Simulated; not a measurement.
# Molecular dynamics, with input and output: Cu$_{16}$N (part 3 of 3)

Cu$_{16}$N (slab, 17 atoms in the cell); DFT PBE, scalar-relativistic, plane waves, PAW, no spin polarisation; cutoff 420 eV, 3×3×1 k-mesh, Fermi–Dirac smearing of 0.1 eV. The input holds or restrains some coordinates. It belongs to a series of runs on one base structure; here: dynamics from the start.

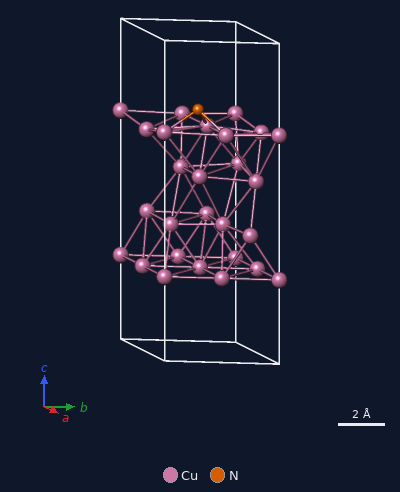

Fig. 1: The geometry at step 102 of the log (ball-and-stick view of the cell of the calculation, with the vacuum cut short, seen slightly off an axis).

Trajectory as extended XYZ, continued
```
17
Lattice="5.1053 0.0000 0.0000 2.5527 4.4213 0.0000 0.0000 0.0000 18.2527" Properties=species:S:1:pos:R:3:forces:R:3 step=29 time_fs=29.0 energy=-106379.56286 temperature=788.9
Cu    0.0000    0.0000    1.0000   -0.0811   0.1332   0.0738
Cu    2.5527    0.0000    1.0000    0.0021  -0.0474   0.2824
Cu    1.2763    2.2107    1.0000   -0.2202  -0.1175   0.0980
Cu    3.8290    2.2107    1.0000    0.0231   0.0697   0.2151
Cu    1.2272    0.6161    3.1983   -0.6241   1.5036  -1.0914
Cu    3.6461    0.9161    3.1953    0.6153  -0.4384  -1.9286
Cu    2.3304    3.0171    3.0450    0.3236   0.1610  -0.5503
Cu    4.9865    3.0273    3.3228    0.3002  -1.2189  -2.4588
Cu   -0.1620    1.3963    5.0998    1.6726   0.7510   1.0974
Cu    2.6494    1.8156    5.0710   -1.9590  -1.2008   1.3453
Cu    1.1694    3.8379    5.0023    0.2288  -0.6662   1.9358
Cu    3.7945    3.7469    5.0863   -0.2227   0.9919   2.1458
Cu   -0.1394   -0.0321    7.4040    0.8198   0.0072  -0.3205
Cu    2.5663    0.1470    7.2066    0.0569  -0.9918  -0.3920
Cu    1.5140    2.1549    7.3728   -1.2117   1.0308  -0.2893
Cu    3.8628    2.3575    7.3392    0.6035  -0.1013   0.0153
N     5.2070    1.5301    8.3123   -0.3271   0.1340  -0.1780
17
Lattice="5.1053 0.0000 0.0000 2.5527 4.4213 0.0000 0.0000 0.0000 18.2527" Properties=species:S:1:pos:R:3:forces:R:3 step=44 time_fs=44.0 energy=-106379.33172 temperature=651.3
Cu    0.0000    0.0000    1.0000   -0.0660   0.1958  -0.0491
Cu    2.5527    0.0000    1.0000   -0.0282  -0.0648   0.3181
Cu    1.2763    2.2107    1.0000   -0.3087  -0.2232  -0.0951
Cu    3.8290    2.2107    1.0000    0.0219   0.1254   0.1530
Cu    1.1753    0.6118    3.2103   -0.5650   1.5038  -1.1485
Cu    3.5782    0.9866    3.1711    0.5969  -0.6275  -1.4054
Cu    2.2291    3.0558    3.0031    0.5664   0.1887  -0.1422
Cu    4.9370    3.0200    3.3417    0.0727  -1.0442  -2.1846
Cu   -0.1763    1.3823    5.1279    1.3008   1.0863   0.8935
Cu    2.6184    1.9297    5.0804   -1.6959  -1.5811   1.0835
Cu    1.1179    3.8849    4.9985    0.1784  -0.5886   1.6373
Cu    3.7728    3.8158    5.1321    0.0436   0.8844   1.9261
Cu   -0.1774   -0.0412    7.4370    1.1192   0.1245  -0.2958
Cu    2.5750    0.1692    7.1775    0.1058  -1.0976  -0.3680
Cu    1.5594    2.1386    7.3942   -1.3626   1.2139  -0.1447
Cu    3.9357    2.3967    7.3600   -0.6272   0.3662  -0.6168
N     5.1817    1.5677    8.2820    0.6479  -0.4620   0.4388
17
Lattice="5.1053 0.0000 0.0000 2.5527 4.4213 0.0000 0.0000 0.0000 18.2527" Properties=species:S:1:pos:R:3:forces:R:3 step=58 time_fs=58.0 energy=-106379.80732 temperature=934.1
Cu    0.0000    0.0000    1.0000   -0.0458   0.2483  -0.2348
Cu    2.5527    0.0000    1.0000   -0.0670  -0.0967   0.2773
Cu    1.2763    2.2107    1.0000   -0.3729  -0.3232  -0.3333
Cu    3.8290    2.2107    1.0000    0.0164   0.2171  -0.0396
Cu    1.1098    0.6527    3.1875   -0.2861   0.9152  -0.6301
Cu    3.5327    1.0329    3.1062    0.3504  -0.8625  -0.2642
Cu    2.1519    3.0977    2.9600    0.7931   0.1747   0.5547
Cu    4.8933    2.9826    3.2938   -0.1711  -0.1576  -1.0217
Cu   -0.1505    1.4023    5.1811    0.4014   1.3276   0.3943
Cu    2.5388    1.9888    5.1217   -0.7171  -1.4765   0.3704
Cu    1.0754    3.9109    5.0439    0.1050  -0.3614   0.5930
Cu    3.7534    3.9057    5.2319    0.1820   0.0964   0.6375
Cu   -0.1792   -0.0458    7.4587    1.1302   0.2560  -0.2321
Cu    2.5861    0.1580    7.1399    0.0995  -0.4687   0.0316
Cu    1.5613    2.1595    7.4091   -0.9040   0.9416  -0.1467
Cu    3.9889    2.4415    7.3637   -0.6330  -0.1383  -0.2724
N     5.2256    1.5503    8.3030    0.1190  -0.2919   0.3163
17
Lattice="5.1053 0.0000 0.0000 2.5527 4.4213 0.0000 0.0000 0.0000 18.2527" Properties=species:S:1:pos:R:3:forces:R:3 step=73 time_fs=73.0 energy=-106379.84062 temperature=954.0
Cu    0.0000    0.0000    1.0000   -0.0260   0.2659  -0.4620
Cu    2.5527    0.0000    1.0000   -0.1253  -0.1492   0.1411
Cu    1.2763    2.2107    1.0000   -0.3718  -0.3669  -0.5280
Cu    3.8290    2.2107    1.0000   -0.0122   0.3310  -0.3817
Cu    1.0306    0.7264    3.1430    0.0540   0.3092   0.0400
Cu    3.4948    1.0539    3.0280   -0.0554  -1.0899   0.7132
Cu    2.0950    3.1481    2.9322    0.8877   0.0737   1.1378
Cu    4.8415    2.9379    3.2089   -0.1402   0.7368  -0.0206
Cu   -0.1099    1.4670    5.2507   -0.4552   1.3274  -0.1490
Cu    2.4304    2.0043    5.1780    0.3000  -1.1121  -0.2831
Cu    1.0344    3.9270    5.1111    0.3618  -0.1193  -0.5763
Cu    3.7370    4.0045    5.3588   -0.1652  -0.7942  -0.7935
Cu   -0.1447   -0.0424    7.4746    0.8373   0.3294  -0.1156
Cu    2.6019    0.1320    7.1027    0.2444   0.5299   0.9958
Cu    1.5335    2.2120    7.4207   -0.5262   0.3910  -0.0101
Cu    4.0260    2.4835    7.3598   -0.2717  -1.0134   0.4516
N     5.2883    1.4946    8.3682   -0.5359   0.3506  -0.1598
17
Lattice="5.1053 0.0000 0.0000 2.5527 4.4213 0.0000 0.0000 0.0000 18.2527" Properties=species:S:1:pos:R:3:forces:R:3 step=87 time_fs=87.0 energy=-106379.55134 temperature=782.0
Cu    0.0000    0.0000    1.0000   -0.0177   0.2186  -0.6026
Cu    2.5527    0.0000    1.0000   -0.1986  -0.1973  -0.0614
Cu    1.2763    2.2107    1.0000   -0.2823  -0.2986  -0.5456
Cu    3.8290    2.2107    1.0000   -0.0827   0.3687  -0.6985
Cu    0.9580    0.8057    3.1019    0.3287  -0.0588   0.5076
Cu    3.4584    1.0407    2.9755   -0.3129  -1.0310   1.2296
Cu    2.0688    3.1972    2.9400    0.8038  -0.1455   1.2697
Cu    4.7890    2.9173    3.1274   -0.0205   1.2221   0.5338
Cu   -0.0847    1.5674    5.3116   -0.9512   0.9374  -0.6016
Cu    2.3372    1.9841    5.2229    1.0096  -0.7862  -0.6430
Cu    1.0072    3.9381    5.1578    0.6727   0.0737  -1.2874
Cu    3.7168    4.0739    5.4548   -0.5495  -1.1751  -1.6929
Cu   -0.0868   -0.0294    7.4859    0.4554   0.3236   0.1047
Cu    2.6240    0.1225    7.0977    0.3934   1.1066   1.7894
Cu    1.4908    2.2737    7.4315   -0.3075  -0.0190   0.2562
Cu    4.0505    2.4937    7.3687   -0.5756  -1.1129   0.7037
N     5.2820    1.4858    8.4118   -0.3651   0.5737  -0.2617
17
Lattice="5.1053 0.0000 0.0000 2.5527 4.4213 0.0000 0.0000 0.0000 18.2527" Properties=species:S:1:pos:R:3:forces:R:3 step=102 time_fs=102.0 energy=-106379.60006 temperature=811.0
Cu    0.0000    0.0000    1.0000   -0.0288   0.1125  -0.5749
Cu    2.5527    0.0000    1.0000   -0.2681  -0.2130  -0.3144
Cu    1.2763    2.2107    1.0000   -0.1386  -0.1426  -0.4108
Cu    3.8290    2.2107    1.0000   -0.2025   0.2506  -0.8487
Cu    0.8909    0.8889    3.0743    0.4914  -0.2747   0.7929
Cu    3.4098    0.9941    2.9589   -0.2742  -0.5146   1.3772
Cu    2.0671    3.2445    2.9889    0.6547  -0.4566   0.9731
Cu    4.7319    2.9347    3.0574    0.0185   1.2890   0.9057
Cu   -0.0886    1.7046    5.3569   -1.1378   0.2288  -0.9693
Cu    2.2702    1.9367    5.2504    1.4176  -0.4821  -0.7118
Cu    0.9993    3.9528    5.1676    0.6287   0.3565  -1.1546
Cu    3.6785    4.1108    5.5036   -0.4125  -1.0816  -1.8426
Cu   -0.0097   -0.0044    7.5023    0.1177   0.4062   0.4940
Cu    2.6597    0.1469    7.1483    0.1913   0.9752   1.4519
Cu    1.4362    2.3401    7.4507    0.2340  -0.0764   0.2560
Cu    4.0559    2.4708    7.3999   -1.4304  -0.3021   0.4011
N     5.2247    1.5500    8.4265    0.1391  -0.0753   0.1752
17
Lattice="5.1053 0.0000 0.0000 2.5527 4.4213 0.0000 0.0000 0.0000 18.2527" Properties=species:S:1:pos:R:3:forces:R:3 step=116 time_fs=116.0 energy=-106379.93066 temperature=1007.7
Cu    0.0000    0.0000    1.0000   -0.0528   0.0139  -0.3827
Cu    2.5527    0.0000    1.0000   -0.2763  -0.1696  -0.5047
Cu    1.2763    2.2107    1.0000   -0.0279   0.0000  -0.2310
Cu    3.8290    2.2107    1.0000   -0.2978   0.0466  -0.7627
Cu    0.8428    0.9586    3.0723    0.4386  -0.3123   0.8553
Cu    3.3565    0.9347    2.9851   -0.0395   0.1635   1.1547
Cu    2.0858    3.2750    3.0643    0.5578  -0.6941   0.4277
Cu    4.6791    2.9898    3.0195    0.0369   0.9957   1.0935
Cu   -0.1262    1.8405    5.3702   -0.9187  -0.3681  -1.0352
Cu    2.2498    1.8773    5.2548    1.2340  -0.2093  -0.4961
Cu    1.0108    3.9772    5.1425    0.3527   0.5678  -0.3688
Cu    3.6303    4.1123    5.4936   -0.0932  -0.7538  -1.4352
Cu    0.0663    0.0312    7.5319   -0.1107   0.4056   0.6073
Cu    2.6987    0.1991    7.2392   -0.1528   0.4672   0.5068
Cu    1.3915    2.4000    7.4762    0.5434  -0.0487   0.0933
Cu    4.0184    2.4393    7.4413   -1.7418   0.3900   0.0453
N     5.1899    1.6035    8.4626    0.5480  -0.4945   0.4325
17
Lattice="5.1053 0.0000 0.0000 2.5527 4.4213 0.0000 0.0000 0.0000 18.2527" Properties=species:S:1:pos:R:3:forces:R:3 step=131 time_fs=131.0 energy=-106380.24130 temperature=1192.4
Cu    0.0000    0.0000    1.0000   -0.0742  -0.0455  -0.1023
Cu    2.5527    0.0000    1.0000   -0.2012  -0.0734  -0.5656
Cu    1.2763    2.2107    1.0000    0.0309   0.0980  -0.0408
Cu    3.8290    2.2107    1.0000   -0.3088  -0.1186  -0.4937
Cu    0.8052    1.0233    3.0978    0.2027  -0.2281   0.7174
Cu    3.2983    0.8767    3.0498    0.2722   0.7780   0.5344
Cu    2.1243    3.2850    3.1583    0.4417  -0.7839  -0.2743
Cu    4.6240    3.0808    3.0143    0.1227   0.4521   1.0376
Cu   -0.1957    1.9740    5.3515   -0.3738  -0.8139  -0.7324
Cu    2.2670    1.8071    5.2439    0.5652   0.1152  -0.0749
Cu    1.0346    4.0213    5.1045    0.0580   0.4712   0.6427
Cu    3.5750    4.0896    5.4366   -0.0112  -0.2845  -0.7639
Cu    0.1442    0.0819    7.5821   -0.2575   0.1348   0.2237
Cu    2.7355    0.2699    7.3536   -0.4180  -0.1178  -0.1802
Cu    1.3600    2.4621    7.5068    0.3565  -0.1035  -0.0324
Cu    3.9268    2.4155    7.4900   -0.3178   0.1954   0.4345
N     5.2175    1.6064    8.5482   -0.0874   0.3247  -0.3300
17
Lattice="5.1053 0.0000 0.0000 2.5527 4.4213 0.0000 0.0000 0.0000 18.2527" Properties=species:S:1:pos:R:3:forces:R:3 step=145 time_fs=145.0 energy=-106380.06296 temperature=1086.4
Cu    0.0000    0.0000    1.0000   -0.0744  -0.0551   0.1307
Cu    2.5527    0.0000    1.0000   -0.0999   0.0167  -0.4841
Cu    1.2763    2.2107    1.0000    0.0433   0.1304   0.1147
Cu    3.8290    2.2107    1.0000   -0.2435  -0.1601  -0.1833
Cu    0.7764    1.0767    3.1435   -0.0484  -0.1176   0.4335
Cu    3.2523    0.8457    3.1265    0.5840   1.1644  -0.3403
Cu    2.1733    3.2707    3.2384    0.0977  -0.6772  -0.8191
Cu    4.5765    3.1798    3.0408    0.2963  -0.1320   0.6925
Cu   -0.2722    2.0740    5.3115    0.2232  -1.1467  -0.2984
Cu    2.3007    1.7449    5.2314   -0.1543   0.4468   0.4193
Cu    1.0590    4.0762    5.0879   -0.1348   0.0291   1.4361
Cu    3.5227    4.0596    5.3594   -0.0433   0.2563  -0.0958
Cu    0.2091    0.1335    7.6360   -0.3755  -0.1030  -0.2065
Cu    2.7574    0.3327    7.4561   -0.5878  -0.6715  -0.4513
Cu    1.3420    2.5173    7.5341    0.2390  -0.0285  -0.2302
Cu    3.8294    2.4008    7.5471    0.7585   0.4327   0.3398
N     5.2369    1.6452    8.5930   -0.4802   0.6153  -0.4575
17
Lattice="5.1053 0.0000 0.0000 2.5527 4.4213 0.0000 0.0000 0.0000 18.2527" Properties=species:S:1:pos:R:3:forces:R:3 step=160 time_fs=160.0 energy=-106379.59963 temperature=810.7
Cu    0.0000    0.0000    1.0000   -0.0586  -0.0366   0.3017
Cu    2.5527    0.0000    1.0000   -0.0199   0.0691  -0.3349
Cu    1.2763    2.2107    1.0000    0.0386   0.1209   0.2440
Cu    3.8290    2.2107    1.0000   -0.1581  -0.1266   0.0910
Cu    0.7441    1.1300    3.2063   -0.2041  -0.0527   0.0273
Cu    3.2224    0.8502    3.1970    0.8893   1.2385  -1.1440
Cu    2.2274    3.2337    3.2976   -0.6822  -0.3905  -1.0994
Cu    4.5360    3.2816    3.0910    0.6453  -0.5868   0.0794
Cu   -0.3465    2.1433    5.2592    0.8020  -1.3943   0.1848
Cu    2.3315    1.6934    5.2323   -0.8556   0.7991   0.9579
Cu    1.0811    4.1351    5.1162   -0.1937  -0.6006   1.6704
Cu    3.4656    4.0364    5.2741    0.0468   0.8256   0.6460
Cu    0.2659    0.1868    7.6879   -0.5641   0.0980  -0.2922
Cu    2.7615    0.3779    7.5515   -0.6547  -1.0859  -0.5439
Cu    1.3312    2.5759    7.5554    0.3079   0.1175  -0.4923
Cu    3.7484    2.4005    7.6183    1.0022   1.0288  -0.1624
N     5.1906    1.7659    8.5778   -0.3411  -0.0234  -0.1334
```

The run was set up as follows.

The input
```yaml
crystal:
  lattice:
    - [5.105311, 0.0, 0.0]
    - [2.552655, 4.421329, 0.0]
    - [0.0, 0.0, 18.252703]
  atoms:
    - { symbol: Cu, position: [0.0, 0.0, 0.0547864] }
    - { symbol: Cu, position: [0.5, 0.0, 0.0547864] }
    - { symbol: Cu, position: [0.0, 0.5, 0.0547864] }
    - { symbol: Cu, position: [0.5, 0.5, 0.0547864] }
    - { symbol: Cu, position: [0.16596321, 0.16822503, 0.16924166] }
    - { symbol: Cu, position: [0.66579515, 0.16823049, 0.16924134] }
    - { symbol: Cu, position: [0.1657977, 0.66840728, 0.16883753] }
    - { symbol: Cu, position: [0.66667406, 0.66664494, 0.16940806] }
    - { symbol: Cu, position: [-0.16796407, 0.33594864, 0.28135079] }
    - { symbol: Cu, position: [0.33065447, 0.33872209, 0.28269041] }
    - { symbol: Cu, position: [-0.16580697, 0.83501487, 0.28295949] }
    - { symbol: Cu, position: [0.330806, 0.83502094, 0.28296051] }
    - { symbol: Cu, position: [0.00187032, -0.00367895, 0.4005922] }
    - { symbol: Cu, position: [0.49712021, 0.0058636, 0.39609907] }
    - { symbol: Cu, position: [0.00367415, 0.51350265, 0.40015653] }
    - { symbol: Cu, position: [0.48302436, 0.51362397, 0.40014656] }
    - { symbol: "N", position: [0.82834522, 0.34345866, 0.45457706] }
basis:
  ecutwfc: 420.0
kpoints:
  mp_grid: { grid: [3, 3, 1] }
hamiltonian:
  xc: pbe
scf:
  occupations: { method: fermi_dirac, width: 0.1 }
  lower_state_search: "off"
md:
  timestep: 1
  n_steps: 160
  ensemble: nve
  temperature: 1800.0
  initial_velocities: maxwell_boltzmann
  seed: 262020
  constraints: [{ sites: [0, 1, 2, 3] }]
```

Command:
```bash
dft run input.yaml --threads 4 --pin off --max-ram 10240MiB --backend cpu --events-out ev --progress --plain --runs-dir out
```

Summary

```csv
quantity,value
outcome,finished
mean temperature over the second half,964 K
trajectory,"160 steps, 160 fs"
ensemble,nve
temperature in the input,1800.0 K
time step,1 fs
electrons treated,309
potential energy (free energy of the electrons) (last step),−106379.5996 eV
Fermi energy (last step),5.175 eV
"largest force (length of the vector) (last step), held atoms and coordinates included",1.906 eV/Å
hardware,"4 threads of Intel Xeon @ 2.80GHz (Skylake/Cascade Lake), 24 GiB of memory available, shared host"
wall time,18 min (CPU time 68 min)
peak memory,1.9 GiB
```

Notes

The cell holds an odd number of electrons but the run has no spin polarisation. So short a trajectory is not equilibrated.
